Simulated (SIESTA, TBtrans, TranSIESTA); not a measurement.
# 5 layers of Au in Ag(111), on the host's in-plane sites: electron transport, part 4 of 4

How does 5 layers of Au in Ag(111), on the host's in-plane sites carry current as the voltage rises? The current runs along the third cell vector; the first and last atoms are layers of the leads.

SIESTA 5.4.2, TranSIESTA 5.4.2 and TBtrans 5.4.2; LDA, numerical atomic orbitals (SZP), PseudoDojo norm-conserving files converted to PSML; Green functions with half-infinite leads (the session's first sound run).

So far, transmission at the Fermi level: step 4 (transmission at zero bias) 0.777; step 6 (bias 0.1 V) 0.776; step 8 (bias 0.2 V) 0.777.

## 9. The open system under bias, bias 0.3 V

This step: LDA, numerical atomic orbitals (SZP), PseudoDojo norm-conserving files converted to PSML; open system by non-equilibrium Green functions (TranSIESTA 5.4.2).

The bias moves on to 0.3 V from the last converged density.

File DEV.fdf:

```
SystemLabel DEV
NumberOfAtoms 18
NumberOfSpecies 2
%block ChemicalSpeciesLabel
  1 47 Ag
  2 79 Au
%endblock ChemicalSpeciesLabel
LatticeConstant 1.0 Ang
%block LatticeVectors
  2.934493 0.000000 0.000000
  1.467247 2.541346 0.000000
  0.000000 0.000000 43.302106
%endblock LatticeVectors
AtomicCoordinatesFormat Ang
%block AtomicCoordinatesAndAtomicSpecies
  0.000000 0.000000 1.198002 1
  1.467247 0.847115 3.594005 1
  2.934493 1.694230 5.990009 1
  0.000000 0.000000 8.386013 1
  1.467247 0.847115 10.782016 1
  2.934493 1.694230 13.178020 1
  0.000000 0.000000 15.591428 2
  1.467247 0.847115 18.022239 2
  2.934493 1.694230 20.453051 2
  0.000000 0.000000 22.883863 2
  1.467247 0.847115 25.314675 2
  2.934493 1.694230 27.728083 1
  0.000000 0.000000 30.124086 1
  1.467247 0.847115 32.520090 1
  2.934493 1.694230 34.916094 1
  0.000000 0.000000 37.312097 1
  1.467247 0.847115 39.708101 1
  2.934493 1.694230 42.104104 1
%endblock AtomicCoordinatesAndAtomicSpecies
XC.Functional LDA
XC.Authors PW92
PAO.BasisSize SZP
PAO.EnergyShift 0.01 Ry
PAO.SplitNorm 0.15
Mesh.Cutoff 300 Ry
ElectronicTemperature 300 K
Spin non-polarized
MaxSCFIterations 120
SCF.MustConverge true
SCF.DM.Tolerance 0.002
SCF.H.Tolerance 0.03 eV
TS.SCF.DM.Tolerance 0.0001
TS.SCF.H.Tolerance 3.675e-04 Ry
SCF.Mixer.Method Pulay
SCF.Mixer.Weight 0.05
SCF.Mixer.History 4
WriteMullikenPop 1
%block kgrid.MonkhorstPack
  10 0 0 0.0
  0 10 0 0.0
  0 0 2 0.0
%endblock kgrid.MonkhorstPack
%block TS.Elecs
  Left
  Right
%endblock TS.Elecs
%block TS.Elec.Left
  HS ELEC.TSHS
  DM-init bulk
  chemical-potential Left
  semi-inf-direction -A3
  electrode-position 1
  bulk true
  Eta 0.0001 eV
  Out-of-core true
  tbt.Out-of-core false
%endblock TS.Elec.Left
%block TS.Elec.Right
  HS ELEC.TSHS
  DM-init bulk
  chemical-potential Right
  semi-inf-direction +A3
  electrode-position end -1
  bulk true
  Eta 0.0001 eV
  Out-of-core true
  tbt.Out-of-core false
%endblock TS.Elec.Right
%block TS.ChemPots
  Left
  Right
%endblock TS.ChemPots
%block TS.ChemPot.Left
  mu V/2
  contour.eq
    begin
      C-Left
      T-Left
    end
%endblock TS.ChemPot.Left
%block TS.Contour.C-Left
  part circle
  from -130.0 eV + V/2 to -10 kT + V/2
  points 40
  method g-legendre
%endblock TS.Contour.C-Left
%block TS.Contour.T-Left
  part tail
  from prev to inf
  points 10
  method g-fermi
%endblock TS.Contour.T-Left
%block TS.ChemPot.Right
  mu -V/2
  contour.eq
    begin
      C-Right
      T-Right
    end
%endblock TS.ChemPot.Right
%block TS.Contour.C-Right
  part circle
  from -130.0 eV - V/2 to -10 kT - V/2
  points 40
  method g-legendre
%endblock TS.Contour.C-Right
%block TS.Contour.T-Right
  part tail
  from prev to inf
  points 10
  method g-fermi
%endblock TS.Contour.T-Right
TS.Elecs.Neglect.Principal true
TS.Contours.Eq.Pole 2.5 eV
%block TS.Contours.nEq
  neq
%endblock TS.Contours.nEq
%block TS.Contour.nEq.neq
  part line
  from -|V|/2 - 5 kT to |V|/2 + 5 kT
  delta 0.02 eV
  method mid-rule
%endblock TS.Contour.nEq.neq
Diag.ParallelOverK true
SaveElectrostaticPotential true
DM.UseSaveDM true
SolutionMethod transiesta
TS.Voltage 0.3 eV
TS.SCF.dQ.Converge false
TS.Contours.nEq.Eta 0.005 eV
```

On the command line:

```console
OMP_NUM_THREADS=1 mpirun -n 4 siesta DEV.fdf > main.scf0.3.out
```

Output:

```text
[...]
initatomlists: Number of atoms, orbitals, and projectors:     18   234   359
siesta: k-grid: Number of k-points = 116
ts: Voltage                                         =    0.3000 Volts
Attempting to read DM, EDM from TSDE file... Succeeded...
InitMesh: MESH = 30 x 30 x 480 = 432000
[...]
iscf     Eharris(eV)        E_KS(eV)     FreeEng(eV)     dDmax    Ef(eV) dHmax(eV)
[...]
ts-scf:   17   -83084.022377   -83084.023565   -83084.023565  0.000036 -3.775255  0.007141
ts-q:   227.580    56.579     0.419    56.579     0.420 -0.164E-02
[...]
ts-scf:   19   -83084.022499   -83084.022914   -83084.022914  0.000009 -3.775255  0.005959
ts-q:   227.580    56.579     0.419    56.579     0.420 -0.167E-02
ts-scf:   20   -83084.021812   -83084.022349   -83084.022349  0.000019 -3.775255  0.003090
[...]
SCF Convergence by DM+H criterion
max |DM_out - DM_in|         :     0.0000191162
max |H_out - H_in|      (eV) :     0.0030897861
     Q(TS) - Q(dev)          :    -0.0016663127
SCF cycle converged after 20 iterations
Total charge                  [Q]  :    341.99833
Excess charge                [dQ]  : -1.66631E-03
siesta:         Total =  -74873.542516
siesta:         Fermi =      -3.775255
Job completed
```

It took 1.8 min on 4 MPI ranks of Arm Neoverse V1, shared host; peak memory 0.83 GiB.

Electrostatic, planar mean. Potential energy less that at 0 V, bias 0.3 V against z:

```csv
z (Å),"potential energy less that at 0 V, bias 0.3 V (eV)"
0,0.150
5,0.148
10,0.0169
15,-0.00951
20,-0.00714
25,-0.0144
30,-0.0235
35,-0.0576
40,-0.151
```

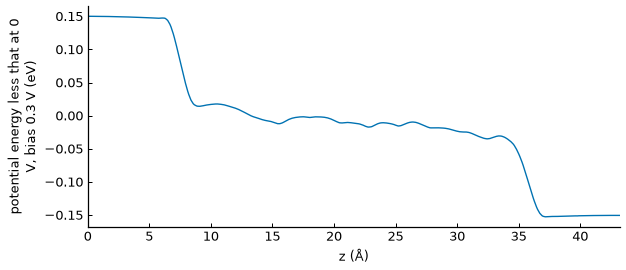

Potential energy less that at 0 V, bias 0.3 V, plotted against z.

The open region is not held to a fixed charge; it ends 0.0017 electron under neutrality, which is small. Over a third of the bias falls in the electrode layers or within 2 Å of them; a longer scattering region was not tried.

## 10. Transmission and current under bias, bias 0.3 V

This step: LDA, numerical atomic orbitals (SZP), PseudoDojo norm-conserving files converted to PSML; open system by non-equilibrium Green functions (TBtrans 5.4.2).

File TBT.fdf:

```
TS.Voltage 0.3 eV
%block TBT.k
  18 0 0 0.0
  0 18 0 0.0
  0 0 1 0.0
%endblock TBT.k
%block TBT.Contour.line
  from -1.02 eV to 1.02 eV
  delta 0.04 eV
  method mid-rule
%endblock TBT.Contour.line
TBT.T.Bulk true
TBT.DOS.Gf true
TBT.T.Eig 0
TBT.Elecs.Eta 0.0001 eV
%include DEV.fdf
```

On the command line:

```console
OMP_NUM_THREADS=1 mpirun -n 4 tbtrans TBT.fdf > main.tbt0.3.out
```

Output:

```text
[set-up: chosen lines alone; mixer, timer, moment and ruler lines and repeats of a warning are left out throughout]
                           *  WELCOME TO TBtrans  *
reinit: Reading from file TBT.fdf
reinit: System Label: DEV
tbt: Number of transport k-points = 164
tbt: Electronic temperature (reference)             =  300.0000 K
tbt: Voltage                                        =    0.3000 Volts
tbt:           >> Electrodes <<
tbt: >> Left
tbt:   Chemical shift                               =    0.150000 eV
[...]
tbt:   Electronic temperature                       =  300.000000 K
tbt:   Electrode self-energy imaginary Eta          =  0.1000E-03 eV
ts:              >> TBtrans contour <<
 Left principal cell is perfect!
 Right principal cell is perfect!
Region (12): [A]-device
  [ 4 -- 15 ]
  [ 1 -- 3 ]
  [ 4 -- 5 ]
  [ 16 -- 18 ]
  [ 14 -- 15 ]
Region (7): [TRI] device region
tbt: [memory] sum of electrode and sparse: 3.101 MB
tbt: Estimated file size of DEV.TBT.nc: 7.571 MB
[...]
Currents (ensure entire Fermi function window):
Left -> Right, V [V] / I [A]: 0.300000     V / 0.896212E-05 A
Left -> Right, V [V] / P [W]: 0.300000     V / -.133646E-05 W
```

Elapsed: 24 s, on 4 MPI ranks; peak memory 0.19 GiB.

One spin; bias 0.3 V. Transmission against energy, zero at the mean Fermi level:

```
energy (eV)  transmission
     -1.000         0.623
     -0.880         0.618
     -0.760         0.648
     -0.640         0.643
     -0.520         0.636
     -0.400         0.632
     -0.280         0.654
     -0.160         0.742
     -0.040         0.776
      0.000         0.777
      0.040         0.776
      0.160         0.775
      0.280         0.772
      0.400         0.753
      0.520         0.740
      0.640         0.753
      0.760         0.765
      0.880         0.837
      0.920         0.846
      1.000         0.810
```

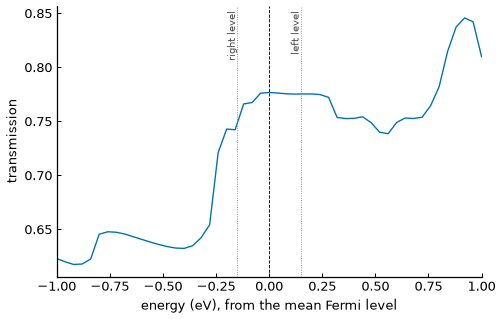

Transmission, plotted against energy.

The current is 17.9 μA for both spins, so I/V is 0.771 G0. TBtrans prints one spin, half of that.

## 11. Comparing the runs

The series side by side:

| bias (V) | current (A, both spins) |
| --- | --- |
| 0.1 | 6.01e-6 |
| 0.2 | 1.20e-5 |
| 0.3 | 1.79e-5 |

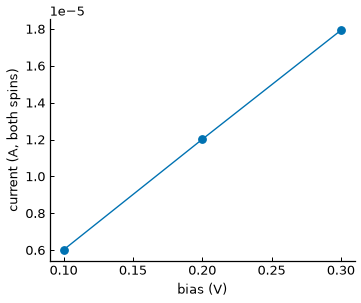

The series as plots.

The runs together. Transmission against energy, zero at the mean Fermi level:

```csv
energy (eV),0.1,0.2,0.3
-1.000,0.624,0.623,0.623
-0.920,0.620,0.618,0.618
-0.800,0.641,0.643,0.646
-0.720,0.648,0.648,0.647
-0.600,0.642,0.642,0.641
-0.520,0.637,0.637,0.636
-0.400,0.634,0.634,0.632
-0.320,0.679,0.659,0.642
-0.200,0.752,0.741,0.743
-0.120,0.770,0.770,0.766
-0.040,0.777,0.775,0.776
0.000,0.776,0.777,0.777
0.120,0.776,0.776,0.775
0.200,0.775,0.775,0.775
0.320,0.771,0.771,0.754
0.400,0.754,0.754,0.753
0.480,0.758,0.757,0.749
0.600,0.753,0.753,0.749
0.720,0.760,0.761,0.754
0.800,0.804,0.801,0.782
0.880,0.843,0.841,0.837
0.920,0.848,0.848,0.846
1.000,0.846,0.843,0.810
```

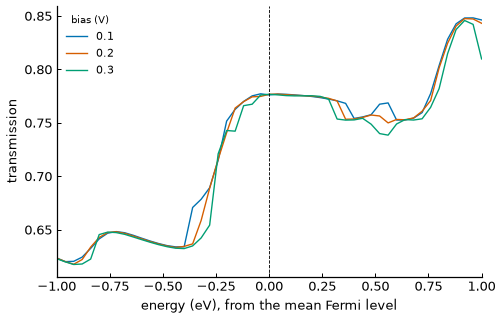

Transmission against energy.

## 12. The I-V curve

This step: LDA, numerical atomic orbitals (SZP), PseudoDojo norm-conserving files converted to PSML; open system by non-equilibrium Green functions (SIESTA post-processed).

The currents of all voltages are gathered, beside the estimate that a fixed zero-bias T(E) would give.

Current through one cell, both spins against bias:

```csv
bias (V),self-consistent (μA),from the zero-bias transmission (μA)
0.000,0,0
0.100,6.01,6.02
0.200,12.0,12.0
0.300,17.9,18.0
```

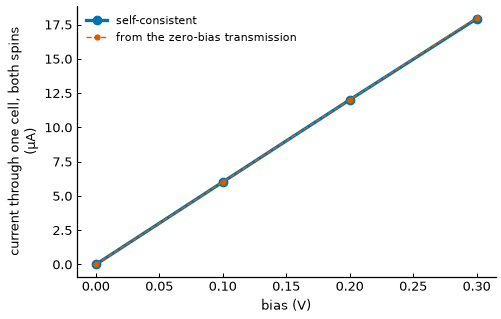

Current through one cell, both spins against bias.

## 13. The open system under bias

This step: LDA, numerical atomic orbitals (SZP), PseudoDojo norm-conserving files converted to PSML; open system by non-equilibrium Green functions (TranSIESTA 5.4.2).

This case is set to 4 V without a zero-bias run before it.

DEV.fdf: that of step 9 with these lines changed.

```diff
@@ -42,3 +42,3 @@
 Spin non-polarized
-MaxSCFIterations 120
+MaxSCFIterations 100
 SCF.MustConverge true
@@ -142,3 +142,3 @@
 SolutionMethod transiesta
-TS.Voltage 0.3 eV
+TS.Voltage 4.0 eV
 TS.SCF.dQ.Converge false
```

On the command line:

```console
OMP_NUM_THREADS=1 mpirun -n 4 siesta DEV.fdf > main.v0.scf4.out
```

Output:

```text
[citations, the echo of the input, basis dumps, timers and the abort block are left out]
Parallelisations: MPI
NetCDF support
NetCDF-4 support
Lua support
DFT-D3 support

Runtime information:

                           ***********************
                           *  WELCOME TO SIESTA  *
                           ***********************

 NOTE: Siesta V5 introduces some new defaults for basis-set generation
 NOTE: which might lead to slightly different numerical results.
 NOTE: Please see the manual for full details and compatibility measures.

reinit: Reading from file DEV.fdf

reinit: -----------------------------------------------------------------------
reinit: System Name:
reinit: -----------------------------------------------------------------------
reinit: System Label: DEV
reinit: -----------------------------------------------------------------------

initatom: Reading input for the pseudopotentials and atomic orbitals ----------
Species number:   1 Atomic number:   47 Label: Ag
Species number:   2 Atomic number:   79 Label: Au

Ground state valence configuration (from tables):   5s01  5p00  4d10  4f00
Ground state valence configuration (from tables):   6s01  6p00  5d10  5f00

---- Processing specs for species: Ag
Reading pseudopotential information in PSML from:
  Ag.psml
PSML file version: 1.1
Using libxc ids:    1  12
LDA--PW92 XC_LDA_X--XC_LDA_C_PW pw
Semicore shell(s) with  8 electrons included in the valence for Ag

---- Processing specs for species: Au
Reading pseudopotential information in PSML from:
  Au.psml
PSML file version: 1.1
Using libxc ids:    1  12
LDA--PW92 XC_LDA_X--XC_LDA_C_PW pw
Semicore shell(s) with  8 electrons included in the valence for Au

---- Pseudopotential check for Ag

Pseudized shells:
4s( 2.00) rc: 1.40
4p( 6.00) rc: 1.45
4d(10.00) rc: 1.60
Valence configuration for ps generation: 4s:4p:4d:5s: Total charge:  19.000000
Semicore shell(s): 4s 4p
Fallback to non-perturbative polarization scheme for Ag
[...]
Lopez Sancho, Lopez Sancho & Rubio: Min/Max iterations :          4 /         19
Done creating 'DEV.TSGFLeft'.
 Right principal cell is perfect!

Calculating surface Green functions for: Right
 Saving surface Green functions in: DEV.TSGFRight
 Estimated file size: 450.997 MB
 Lopez Sancho, Lopez Sancho & Rubio recursive surface self-energy calculation...
 Lopez Sancho, Lopez Sancho & Rubio: Mean/std iterations:    11.3701 /     6.6383
 Lopez Sancho, Lopez Sancho & Rubio: Min/Max iterations :          4 /         19
Done creating 'DEV.TSGFRight'.

                     ====================================
                        Single-point calculation
                     ====================================

superc: Internal auxiliary supercell:     7 x     7 x     3  =     147
superc: Number of atoms, orbitals, and projectors:   2646  34398  52773

outcell: Unit cell vectors (Ang):
        2.934493    0.000000    0.000000
        1.467247    2.541346    0.000000
        0.000000    0.000000   43.302106

outcell: Cell vector modules (Ang)   :    2.934493    2.934494   43.302106
outcell: Cell angles (23,13,12) (deg):     90.0000     90.0000     60.0000
outcell: Cell volume (Ang**3)        :    322.9281
refcount: 1>
new_DM -- step:     1
Initializing Density Matrix...

Attempting to read DM, EDM from TSDE file... Failed...
Attempting to read DM from file... Failed...
DM filled with atomic data:
ts: You have to calculate the 0 V and re-use the TSDE from that calculation.
ts: You have to calculate the 0 V and re-use the TSDE from that calculation.
Stopping Program from Node:    1
ts: You have to calculate the 0 V and re-use the TSDE from that calculation.
Stopping Program from Node:    2
refcount: 1>

transiesta: Initialization run using siesta
ts: You have to calculate the 0 V and re-use the TSDE from that calculation.
Stopping Program from Node:    3
ts: You have to calculate the 0 V and re-use the TSDE from that calculation.
Stopping Program from Node:    2
ts: You have to calculate the 0 V and re-use the TSDE from that calculation.
Stopping Program from Node:    3
Stopping Program from Node:    1

ts: We highly recommend you to perform 0-bias calculations before *any* bias calculations

ts: You have to calculate the 0 V and re-use the TSDE from that calculation.
Stopping Program from Node:    0
ts: You have to calculate the 0 V and re-use the TSDE from that calculation.
Stopping Program from Node:    0
```

The job ended after 25 s (4 MPI ranks; peak memory 0.2 GiB).

The input was rejected at the start.

The fault put into the input: a first voltage of several volts (bias = [4.0]).

The program wants the density file of a run at 0 V, and none was at hand; from there the bias is raised in steps of some tenths of a volt.

## 14. Results

| Property | Result |
| --- | --- |
| conductance, first run | 0.777 G₀ |
| current at 0.3 V, first run | 17.9 μA |

What this shows: The junction conducts 0.777 G0 at zero bias and carries 17.9 μA at 0.3 V. The junction passes 95 % of what the lead's channels allow, close to ballistic. At 0.3 V the self-consistent current is 1.00 times what the zero-bias transmission gives. The geometry stands as built, unrelaxed. The transverse mesh and the energy step were not refined, so the conductance is not shown to be converged. TranSIESTA warns that the electrodes have fewer than the 20 k-points along the current that it recommends. The film keeps the host's in-plane lattice and layer stacking, a strained phase that need not be stable. Spin-orbit coupling is left out. Of the session's 12 records, 1 is not shown: repeated electrode runs and relaxations, cycles of the same form as earlier ones, some side tests of settings, or summaries that rest on unsound runs.

[Logs are printed without paths, hosts, clocks, repeated set-up lines and the standing remarks that a program may print on its own settings, such as how far it seeks lower states.]

[Hosts, paths, dates, database ids (printed as entryN), source tags and the programs' standing remarks are cut or masked in the printed files.]

[The hand estimate by Mott's formula is printed only where it lies within 25 % of the full integral.]
